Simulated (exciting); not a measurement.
## Si L₂,₃-edge absorption of SiO2 (Stishovite), all-electron BSE

How far do the exchange and direct terms reshape the Si L₂,₃ edge of SiO2 (Stishovite)?

Calculated with exciting sodium; X-ray absorption, core-level Bethe-Salpeter equation, exchange and statically screened direct term, Tamm-Dancoff, all-electron LAPW+lo PBE.

**1. The structure**

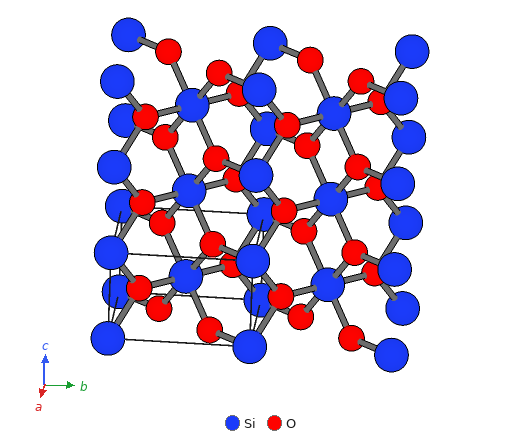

The cell as given, slightly off an axis (silicon blue, oxygen red). 1×2×3 cells are drawn. Some periodic images of atoms are drawn too.

Structure file:

```xyz
6
Lattice="4.1773 0.0000 0.0000 0.0000 4.1773 0.0000 0.0000 0.0000 2.6652" Properties=species:S:1:pos:R:3 pbc="T T T"
Si    2.0886    2.0886    1.3326
Si    0.0000    0.0000    0.0000
O     3.3665    0.8108    1.3326
O     2.8995    2.8995    0.0000
O     0.8108    3.3665    1.3326
O     1.2778    1.2778    0.0000
```

Differences between curves are given as r.m.s. difference over r.m.s. height.

**2. The self-consistent potential**

The species files are the program's own, with muffin-tin radii set in the input.

Input file input.xml:

```
<input>
  <title>SiO2</title>
  <structure speciespath="." autormt="false" epslat="1.0e-5">
    <crystal>
      <basevect>7.8939529390 0.0000000000 0.0000000000</basevect>
      <basevect>0.0000000000 7.8939529390 0.0000000000</basevect>
      <basevect>0.0000000000 0.0000000000 5.0364980664</basevect>
    </crystal>
    <species speciesfile="Si.xml" rmt="1.868">
      <atom coord="0.5000000000 0.5000000000 0.5000000000"/>
      <atom coord="0.0000000000 0.0000000000 0.0000000000"/>
    </species>
    <species speciesfile="O.xml" rmt="1.354">
      <atom coord="0.8059000000 0.1941000000 0.5000000000"/>
      <atom coord="0.6941000000 0.6941000000 0.0000000000"/>
      <atom coord="0.1941000000 0.8059000000 0.5000000000"/>
      <atom coord="0.3059000000 0.3059000000 0.0000000000"/>
    </species>
  </structure>
  <groundstate do="fromscratch" xctype="GGA_PBE" ngridk="4 4 6" rgkmax="7" gmaxvr="14" nempty="8" swidth="0.001" maxscl="100" epsengy="1e-5"/>
</input>
```

Launch:

```sh
OMP_NUM_THREADS=1 mpirun -n 2 exciting
```

Log:

```text
EXCITING SODIUM started
********************************************************************************
* Ground-state run starting from atomic densities                              *
********************************************************************************
+ Starting initialization                                                      +
 Lattice vectors (cartesian) :
      7.8939529390      0.0000000000      0.0000000000
      0.0000000000      7.8939529390      0.0000000000
      0.0000000000      0.0000000000      5.0364980664
 Reciprocal lattice vectors (cartesian) :
      0.7959491722      0.0000000000      0.0000000000
      0.0000000000      0.7959491722      0.0000000000
      0.0000000000      0.0000000000      1.2475305707
 Unit cell volume                           :     313.8468235190
 Brillouin zone volume                      :       0.7903543858
 Species :    1 (Si)
     parameters loaded from                 :    Si.xml
     name                                   :    silicon
     nuclear charge                         :     -14.00000000
     electronic charge                      :      14.00000000
     atomic mass                            :   51196.73454000
     muffin-tin radius                      :       1.86800000
     # of radial points in muffin-tin       :     300
     atomic positions (lattice) :
       1 :   0.00000000  0.00000000  0.00000000
       2 :   0.50000000  0.50000000  0.50000000
 Species :    2 (O)
     parameters loaded from                 :    O.xml
     name                                   :    oxygen
     nuclear charge                         :      -8.00000000
     electronic charge                      :       8.00000000
     atomic mass                            :   29165.12203000
     muffin-tin radius                      :       1.35400000
     # of radial points in muffin-tin       :     250
     atomic positions (lattice) :
       1 :   0.30590000  0.69410000  0.00000000
       2 :   0.19410000  0.19410000  0.50000000
       3 :   0.69410000  0.30590000  0.00000000
       4 :   0.80590000  0.80590000  0.50000000
 Total number of atoms per unit cell        :       6
 Spin treatment                             :    spin-unpolarised
 Number of Bravais lattice symmetries       :      16
 Number of crystal symmetries               :      16
 k-point grid                               :       4    4    6
 Total number of k-points                   :      24
 k-point set is reduced with crystal symmetries
 R^MT_min * |G+k|_max (rgkmax)              :       7.00000000
 Species with R^MT_min                      :       2 (O)
 Maximum |G+k| for APW functions            :       5.16986706
 Maximum |G| for potential and density      :      14.00000000
 G-vector grid sizes                        :      36    36    24
 Total number of G-vectors                  :   14515
 Maximum angular momentum used for
     APW functions                          :       8
     computing H and O matrix elements      :       8
     potential and density                  :       8
     inner part of muffin-tin               :       2
 Total nuclear charge                       :     -60.00000000
 Total electronic charge                    :      60.00000000
 Total core charge                          :      28.00000000
 Total valence charge                       :      32.00000000
 Number of empty states                     :       8
 Total number of valence states             :      25
 Maximum Hamiltonian size                   :     776
 Maximum number of plane-waves              :     752
 Total number of local-orbitals             :      24
 Exchange-correlation type                  :      20
     Perdew-Burke-Ernzerhof, Phys. Rev. Lett. 77, 3865 (1996)
     Generalised gradient approximation (GGA)
 Smearing scheme                            :    Gaussian
 Smearing width                             :       0.00100000
 Using multisecant Broyden potential mixing
+ Ending initialization                                                        +
********************************************************************************
* Groundstate module started                                                   *
********************************************************************************
 Output level for this task is set to normal
+ Self-consistent loop started                                                 +
 Density and potential initialised from atomic data
+ SCF iteration number :    1                                                  +
 Total energy                               :      -887.25869118
 _______________________________________________________________
 Fermi energy                               :         0.35739964
 Kinetic energy                             :       882.00763391
 Coulomb energy                             :     -1691.98047417
 Exchange energy                            :       -75.03238780
 Correlation energy                         :        -2.25346311
 DOS at Fermi energy (states/Ha/cell)       :         0.00000000
 Electron charges :
     core                                   :        28.00000000
     core leakage                           :         0.01538963
     valence                                :        32.00000000
     interstitial                           :         9.95539106
     charge in muffin-tin spheres :
                  atom     1    Si          :        11.30000433
                  atom     2    Si          :        11.30000433
                  atom     3     O          :         6.86115007
                  atom     4     O          :         6.86115007
                  atom     5     O          :         6.86115007
                  atom     6     O          :         6.86115007
     total charge in muffin-tins            :        50.04460894
     total charge                           :        60.00000000
 Estimated fundamental gap                  :         0.27026719
        valence-band maximum at    1      0.0000  0.0000  0.0000
     conduction-band minimum at    1      0.0000  0.0000  0.0000
[... further iterations ...]
| Convergence targets achieved. Performing final SCF iteration                 +
 Total energy                               :      -881.37847610
 _______________________________________________________________
 Fermi energy                               :         0.42259202
 Kinetic energy                             :       882.51602713
 Coulomb energy                             :     -1687.45566272
 Exchange energy                            :       -74.16015773
 Correlation energy                         :        -2.27868279
 DOS at Fermi energy (states/Ha/cell)       :         0.00000000
 Electron charges :
     core                                   :        28.00000000
     core leakage                           :         0.01433564
     valence                                :        32.00000000
     interstitial                           :        10.88379975
     charge in muffin-tin spheres :
                  atom     1    Si          :        11.58336334
                  atom     2    Si          :        11.58336334
                  atom     3     O          :         6.48736839
                  atom     4     O          :         6.48736839
                  atom     5     O          :         6.48736839
                  atom     6     O          :         6.48736839
     total charge in muffin-tins            :        49.11620025
     total charge                           :        60.00000000
 Estimated fundamental gap                  :         0.20776057
        valence-band maximum at    1      0.0000  0.0000  0.0000
     conduction-band minimum at    1      0.0000  0.0000  0.0000
+ Self-consistent loop stopped                                                 +
 STATE.OUT is written
********************************************************************************
* Groundstate module stopped                                                   *
********************************************************************************
 Total time spent (seconds)                 :       179.45
- CAUTION! Warnings have been written in file WARNING.OUT !                    -
| EXCITING SODIUM stopped                                                      =
```

Run time: 3 min. Hardware: 2 MPI ranks of Arm Neoverse V1, shared host.

The warnings file holds hints only, no warning.

The mesh shows a gap of 5.65 eV. Core levels (Dirac, from the valence top):

```csv
atom,level,energy (eV)
Si,1s1/2,-1780.9
Si,2s1/2,-134.2
Si,2p1/2,-90.8
Si,2p3/2,-90.1
O,1s1/2,-505.1
```

**3. A richer basis for the empty states**

Each species file gets more local orbitals, built from u and its energy derivative at 0.15 Ha and u at 0.9 Ha.

input.xml is that of step 2.

Input file SPECIES.xml, added lines:

```
<lo l="L">  <!-- L = 0, 1, 2 -->
  <wf matchingOrder="0" trialEnergy="0.1500" searchE="false"/>
  <wf matchingOrder="1" trialEnergy="0.1500" searchE="false"/>
  <wf matchingOrder="0" trialEnergy="0.9000" searchE="false"/>
</lo>
```

Launch:

```sh
OMP_NUM_THREADS=1 mpirun -n 2 exciting
```

Log:

```text
EXCITING SODIUM started
********************************************************************************
* Ground-state run starting from atomic densities                              *
********************************************************************************
+ Starting initialization                                                      +
[... lattice and species ...]
 Spin treatment                             :    spin-unpolarised
 Number of Bravais lattice symmetries       :      16
[...]
+ Self-consistent loop stopped                                                 +
 STATE.OUT is written
********************************************************************************
* Groundstate module stopped                                                   *
********************************************************************************
 Total time spent (seconds)                 :       182.88
- CAUTION! Warnings have been written in file WARNING.OUT !                    -
| EXCITING SODIUM stopped                                                      =
[key lines of the parts left out:]
Total energy                               :      -881.38011096
Fermi energy                               :         0.42335317
```

The job ended after 3.1 min (2 MPI ranks).

Against the first ground state the total energy moves by -7 meV an atom and the gap by 0.00 eV.

(Part 1 of 3 ends here.)

[Banner, clock and machine lines of the logs are left out without a mark of their own.]

[Logs are printed without paths, hosts, clocks, repeated set-up lines and the standing remarks that a program may print on its own settings, such as how far it seeks lower states.]

[Hosts, paths, dates, database ids (printed as entryN), source tags and the programs' standing remarks are cut or masked in the printed files.]
